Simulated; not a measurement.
# Run report: GeHClF$_{2}$, geometry relaxation

GeHClF$_{2}$, computed with RKS PBE/def2-SVP.

The input holds or restrains some coordinates. It belongs to a series of runs on one base structure; here: pulled along the bonds that form and break, towards end A. Figures and captions count atoms from 1; the log counts them from 0 in places.

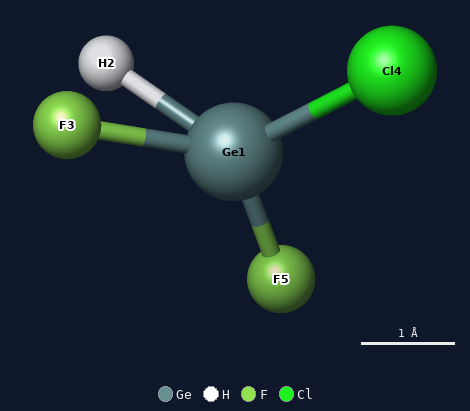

Fig. 1: The input geometry (ball-and-stick view, seen at a tilt; atoms are numbered from 1 in the order of the input). Sticks mark near contacts.

The input
```yaml
crystal:
  periodic: [false, false, false]
  atoms:
    - { symbol: Ge, position_ang: [0.0, 0.0, 0.0] }
    - { symbol: H, position_ang: [0.9646, 0.0, 1.4601] }
    - { symbol: F, position_ang: [1.8114, 0.0, 0.5034] }
    - { symbol: Cl, position_ang: [-1.0456, 1.8115, -0.7393] }
    - { symbol: F, position_ang: [-0.7913, -1.3709, -0.5594] }
basis:
  gaussian: { orbitals: def2-SVP }
hamiltonian:
  xc: pbe
relax:
  f_tol: 0.15
  max_steps: 25
  restrain:
    - { distance: [1, 2], at: 2.12, k: 30.0 }
    - { distance: [0, 1], at: 1.55, k: 30.0 }
    - { distance: [0, 2], at: 1.68, k: 30.0 }
output:
  orbitals: {}
```

Launch command:
```bash
dft run input.yaml --threads 2 --pin off --max-ram 3072MiB --backend cpu --events-out ev --progress --plain --runs-dir out
```

The program's output
```
The last accepted step is kept in [file] (removed where the run ends without a failure and the disk answers)
Engine: dft, x86_64-unknown-linux-gnu
Functional definition: PBE
  parameter kappa = 0.804
  parameter beta = 0.06672455060314922
  exchange = pbe_x(kappa = kappa, mu = beta*pi^2/3)
  correlation = pbe_c(beta = beta)
900 factors; their error is unknown
mean field evaluation 1: about -74453.0986 eV, gradient 4.8e1 eV
mean field evaluation 2: about -74429.6787 eV, gradient 1.3e2 eV
mean field evaluation 4: about -74456.4425 eV, gradient 8.8e0 eV
mean field evaluation 8: about -74456.6588 eV, gradient 1.0e-1 eV
mean field evaluation 16: about -74456.5946 eV, gradient 1.3e-4 eV
mean field -74456.59460276 eV, -2736.2293831591 hartree, gradient 4.1e-5 eV, S^2 0.000000; 0 other end points of the search recorded, 0 dependent functions left out
the calculation of the forces begins
reference -74456.59463138 eV, -2736.2293842107 hartree; 34, 34 occupied and 49, 49 virtual orbitals, 900 factors
relax step   1: F+E_penalty+E_count = -74456.59460276 eV  Δ(F+E_penalty+E_count) = +0.000e0 eV  max|allowed force component| = 3.261e0 eV/Å  E_restraint = 11.84376616 eV  max|allowed force component, restraints' pulls added| = 2.133e1 eV/Å  Δτ_max = 0.0000 Å  (27 SCF iters, accepted)
  distance H 1 - F 2 = 1.2776 Å
  distance Ge 0 - H 1 = 1.7500 Å
  distance Ge 0 - F 2 = 1.8800 Å
these checks for a lower state are left out or cut short: starts, cluster_reference, orbital_swaps, neighbouring_geometries, increment
900 factors; their error is unknown
mean field -74457.68742205 eV, -2736.2695435269 hartree, gradient 1.1e-5 eV, S^2 0.000000; 0 other end points of the search recorded, 0 dependent functions left out
the calculation of the forces begins
reference -74457.68744972 eV, -2736.2695445438 hartree; 34, 34 occupied and 49, 49 virtual orbitals, 900 factors
relax step   2: F+E_penalty+E_count = -74457.68742205 eV  Δ(F+E_penalty+E_count) = -1.093e0 eV  max|allowed force component| = 2.141e0 eV/Å  E_restraint = 4.17464225 eV  max|allowed force component, restraints' pulls added| = 1.364e1 eV/Å  Δτ_max = 0.1937 Å  (36 SCF iters, accepted)
  distance H 1 - F 2 = 1.6350 Å
  distance Ge 0 - H 1 = 1.6324 Å
  distance Ge 0 - F 2 = 1.8706 Å
these checks for a lower state are left out or cut short: starts, cluster_reference, orbital_swaps, neighbouring_geometries, increment
900 factors; their error is unknown
mean field evaluation 32: about -74458.6002 eV, gradient 7.5e-5 eV
mean field -74458.60022275 eV, -2736.3030883340 hartree, gradient 7.5e-5 eV, S^2 0.000000; 0 other end points of the search recorded, 0 dependent functions left out
the calculation of the forces begins
reference -74458.60025008 eV, -2736.3030893385 hartree; 34, 34 occupied and 49, 49 virtual orbitals, 900 factors
relax step   3: F+E_penalty+E_count = -74458.60022275 eV  Δ(F+E_penalty+E_count) = -9.128e-1 eV  max|allowed force component| = 1.759e0 eV/Å  E_restraint = 0.56984575 eV  max|allowed force component, restraints' pulls added| = 5.072e0 eV/Å  Δτ_max = 0.1949 Å  (31 SCF iters, accepted)
  distance H 1 - F 2 = 1.9739 Å
  distance Ge 0 - H 1 = 1.5796 Å
  distance Ge 0 - F 2 = 1.8056 Å
these checks for a lower state are left out or cut short: starts, cluster_reference, orbital_swaps, neighbouring_geometries, increment
900 factors; their error is unknown
mean field -74459.25679848 eV, -2736.3272170473 hartree, gradient 3.2e-5 eV, S^2 0.000000; 0 other end points of the search recorded, 0 dependent functions left out
the calculation of the forces begins
reference -74459.25682597 eV, -2736.3272180574 hartree; 34, 34 occupied and 49, 49 virtual orbitals, 900 factors
relax step   4: F+E_penalty+E_count = -74459.25679848 eV  Δ(F+E_penalty+E_count) = -6.566e-1 eV  max|allowed force component| = 1.345e0 eV/Å  E_restraint = 0.07692612 eV  max|allowed force component, restraints' pulls added| = 1.415e0 eV/Å  Δτ_max = 0.1947 Å  (32 SCF iters, accepted)
  distance H 1 - F 2 = 2.1768 Å
  distance Ge 0 - H 1 = 1.5456 Å
  distance Ge 0 - F 2 = 1.7234 Å
these checks for a lower state are left out or cut short: starts, cluster_reference, orbital_swaps, neighbouring_geometries, increment
900 factors; their error is unknown
mean field -74459.29487621 eV, -2736.3286163779 hartree, gradient 4.1e-5 eV, S^2 0.000000; 0 other end points of the search recorded, 0 dependent functions left out
the calculation of the forces begins
reference -74459.29490374 eV, -2736.3286173896 hartree; 34, 34 occupied and 49, 49 virtual orbitals, 900 factors
relax step   5: F+E_penalty+E_count = -74459.29487621 eV  Δ(F+E_penalty+E_count) = -3.808e-2 eV  max|allowed force component| = 1.544e0 eV/Å  E_restraint = 0.06543143 eV  max|allowed force component, restraints' pulls added| = 2.257e-1 eV/Å  Δτ_max = 0.0514 Å  (26 SCF iters, accepted)
  distance H 1 - F 2 = 2.1772 Å
  distance Ge 0 - H 1 = 1.5279 Å
  distance Ge 0 - F 2 = 1.7044 Å
these checks for a lower state are left out or cut short: starts, cluster_reference, orbital_swaps, neighbouring_geometries, increment
900 factors; their error is unknown
mean field -74459.29148370 eV, -2736.3284917055 hartree, gradient 2.9e-5 eV, S^2 0.000000; 0 other end points of the search recorded, 0 dependent functions left out
the calculation of the forces begins
reference -74459.29151122 eV, -2736.3284927169 hartree; 34, 34 occupied and 49, 49 virtual orbitals, 900 factors
relax step   6: F+E_penalty+E_count = -74459.29148370 eV  Δ(F+E_penalty+E_count) = +3.393e-3 eV  max|allowed force component| = 1.641e0 eV/Å  E_restraint = 0.06047325 eV  max|allowed force component, restraints' pulls added| = 2.969e-2 eV/Å  Δτ_max = 0.0112 Å  (26 SCF iters, accepted)
  distance H 1 - F 2 = 2.1749 Å
  distance Ge 0 - H 1 = 1.5266 Å
  distance Ge 0 - F 2 = 1.7016 Å
900 factors; their error is unknown
mean field evaluation 64: about -74459.2915 eV, gradient 6.1e-4 eV
```

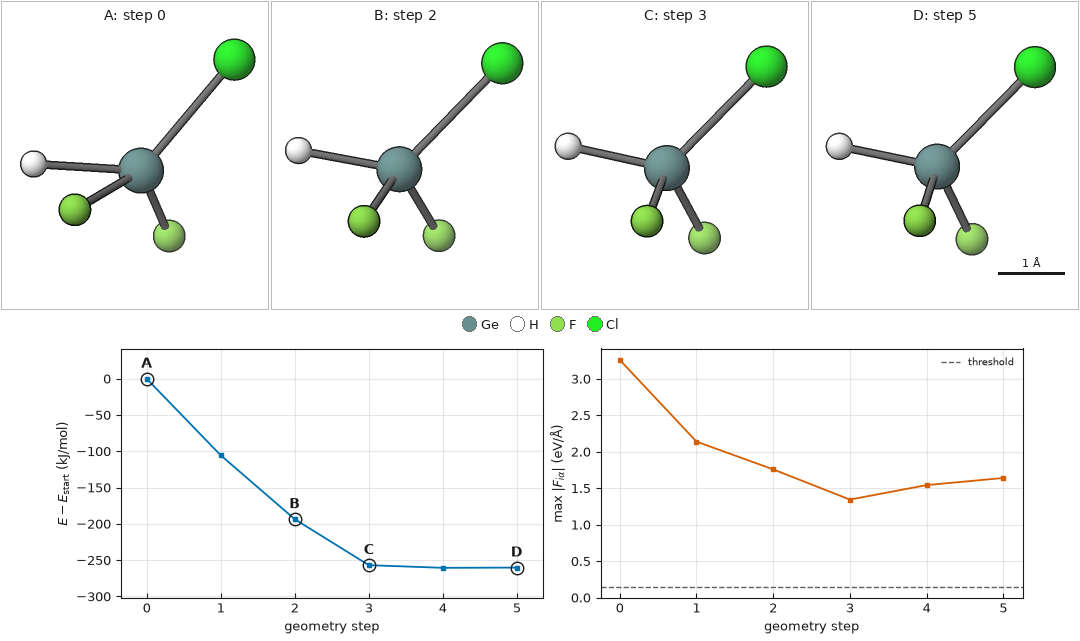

Fig. 2: Frames of the restrained relaxation (ball-and-stick view, seen at a tilt) above the curves, on which the letters mark them (the first geometry is step 0 here and step 1 in the log).

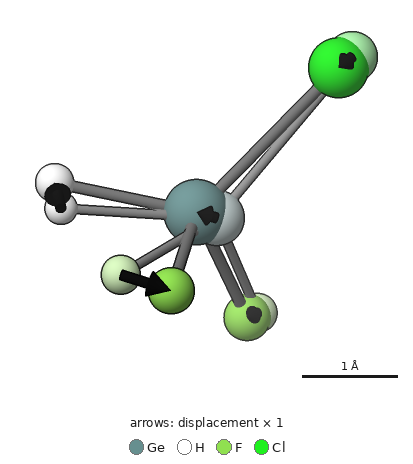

Fig. 3: Start (faint) and end (solid) with the displacements as black arrows, at true length (ball-and-stick view, seen at a tilt). The two geometries are laid on each other by the best rigid fit. The energy falls by 260.2 kJ/mol in 5 geometry steps. Largest force component: 3.3 eV/Å at the start, 1.6 eV/Å at the end. F3 moves most after the best rigid fit: 0.56 Å. By element the largest moves are F 0.56 Å, H 0.52 Å, Ge 0.24 Å, Cl 0.22 Å. Among the contacts that change: Ge1–H2 1.750 → 1.527 Å, Ge1–F3 1.880 → 1.702 Å, Ge1–Cl4 2.218 → 2.137 Å, Ge1–F5 1.679 → 1.738 Å. Among the angles that change: H2–Ge1–F3 41.0° → 84.5°, F3–Ge1–F5 122.9° → 110.2°, F3–Ge1–Cl4 122.9° → 113.1°. (Atoms are counted from 1 in the order of the input.)

```
mean field -74459.29148370 eV, -2736.3284917055 hartree, gradient 2.9e-5 eV, S^2 0.000000; 1 other end points of the search recorded, 0 dependent functions left out
the calculation of the forces begins
reference -74459.29151122 eV, -2736.3284927169 hartree; 34, 34 occupied and 49, 49 virtual orbitals, 900 factors
Total energy: -74459.29151122 eV, -2736.3284927169 hartree
Atom 0 at     0.115344     0.047023     0.203487 Å, force    -0.501494     0.003725     0.747147 eV/Å
Atom 1 at     0.484097    -0.012328     1.683697 Å, force    -1.148912    -0.005319     0.656690 eV/Å
Atom 2 at     1.798041     0.027643    -0.048993 Å, force     1.641439     0.002642    -1.403789 eV/Å
Atom 3 at    -0.845322     1.743206    -0.672400 Å, force    -0.007387     0.010731     0.000663 eV/Å
Atom 4 at    -0.613059    -1.364944    -0.500991 Å, force     0.016355    -0.011779    -0.000711 eV/Å
Dipole moment:    -0.146686     0.124449     0.275835 e Å
```

Trajectory as extended XYZ (Å, eV, eV/Å), 6 frames, from step=1 to step=6
```
5
Properties=species:S:1:pos:R:3:forces:R:3 step=1 energy=-74456.59460
Ge    0.0000    0.0000    0.0000   -1.5398   2.4690   3.2612
H     0.9646    0.0000    1.4601   -1.0459  -0.0118  -0.1486
F     1.8114    0.0000    0.5034    3.2203  -0.1128  -0.7950
Cl   -1.0456    1.8115   -0.7393    0.2458  -0.0501  -0.6067
F    -0.7913   -1.3709   -0.5594   -0.8804  -2.2943  -1.7109
5
Properties=species:S:1:pos:R:3:forces:R:3 step=2 energy=-74457.68742
Ge    0.0379    0.0060    0.1097    0.5019   1.4177   2.1408
H     0.8075   -0.0002    1.5494   -1.9993  -0.0380   0.2048
F     1.8957   -0.0015    0.3290    0.4659  -0.0686  -2.1091
Cl   -1.0292    1.7981   -0.7478    0.8080  -0.9563   0.2074
F    -0.7728   -1.3617   -0.5755    0.2234  -0.3547  -0.4439
5
Properties=species:S:1:pos:R:3:forces:R:3 step=3 energy=-74458.60022
Ge    0.1209    0.0198    0.1594    0.3311   0.6257   0.7357
H     0.6410    0.0001    1.6508   -1.6916  -0.0385   0.1955
F     1.9263   -0.0025    0.1527   -0.3573  -0.0306  -1.7593
Cl   -1.0005    1.7645   -0.7320    0.9564  -1.0515   0.5193
F    -0.7487   -1.3412   -0.5661    0.7614   0.4949   0.3088
5
Properties=species:S:1:pos:R:3:forces:R:3 step=4 energy=-74459.25680
Ge    0.1332    0.0321    0.1984   -0.4632   0.1545   0.5221
H     0.5062   -0.0054    1.6979   -1.2093  -0.0508   0.3377
F     1.8428    0.0314   -0.0198    0.9238  -0.0399  -1.3451
Cl   -0.8806    1.7407   -0.6872    0.3381  -0.4029   0.2358
F    -0.6624   -1.3582   -0.5245    0.4107   0.3391   0.2495
5
Properties=species:S:1:pos:R:3:forces:R:3 step=5 energy=-74459.29488
Ge    0.1185    0.0434    0.1972   -0.5025  -0.0124   0.7602
H     0.4804   -0.0114    1.6806   -1.1434  -0.0173   0.6267
F     1.8053    0.0340   -0.0465    1.5435  -0.0119  -1.4008
Cl   -0.8443    1.7468   -0.6689    0.0154  -0.0376  -0.0014
F    -0.6209   -1.3722   -0.4976    0.0870   0.0793   0.0153
5
Properties=species:S:1:pos:R:3:forces:R:3 step=6 energy=-74459.29148
Ge    0.1153    0.0470    0.2035   -0.5015   0.0037   0.7471
H     0.4841   -0.0123    1.6837   -1.1489  -0.0053   0.6567
F     1.7980    0.0276   -0.0490    1.6414   0.0026  -1.4038
Cl   -0.8453    1.7432   -0.6724   -0.0074   0.0107   0.0007
F    -0.6131   -1.3649   -0.5010    0.0164  -0.0118  -0.0007
```

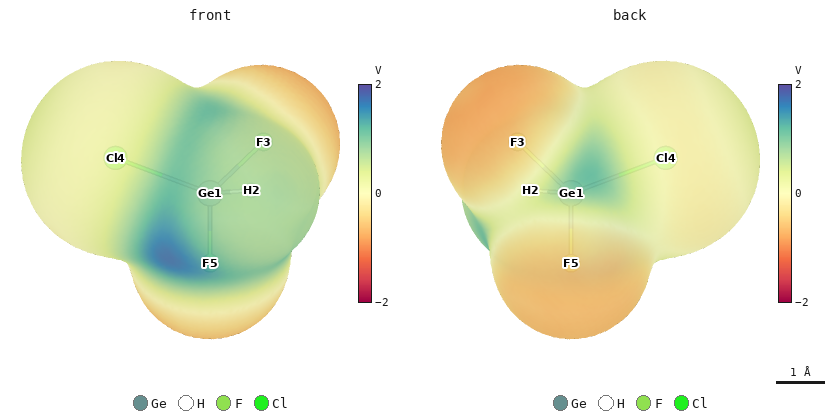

Fig. 4: The molecular electrostatic potential painted on the density surface at 0.001 e/bohr³, seen at a tilt and from behind; red is negative and blue positive. A positive charge is drawn to the negative regions and a negative charge to the positive ones.

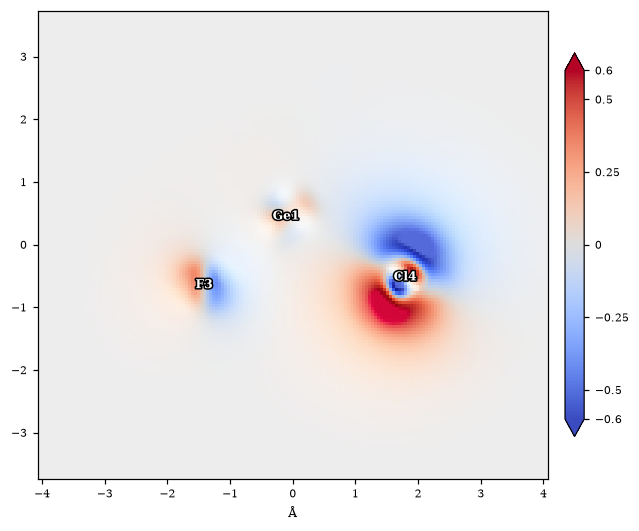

Fig. 5: One frontier orbital on the plane of atoms F3, Ge1 and Cl4 (values in Å⁻³ᐟ²; the overall sign is arbitrary). The HOMO−1, at −8.44 eV.

Summary

| quantity | value |
| --- | --- |
| outcome | converged under the restraints of the input |
| total energy | −74459.2915 eV |
| mean-field energy | −74459.2915 eV |
| largest force (length of the vector) at the end, held atoms and coordinates included | 2.160 eV/Å |
| hardware | 2 threads of AMD EPYC (Zen 3), 32 GiB of memory available, shared host |
| wall time | 11 s (CPU time 20 s) |
| peak memory | 0.13 GiB |
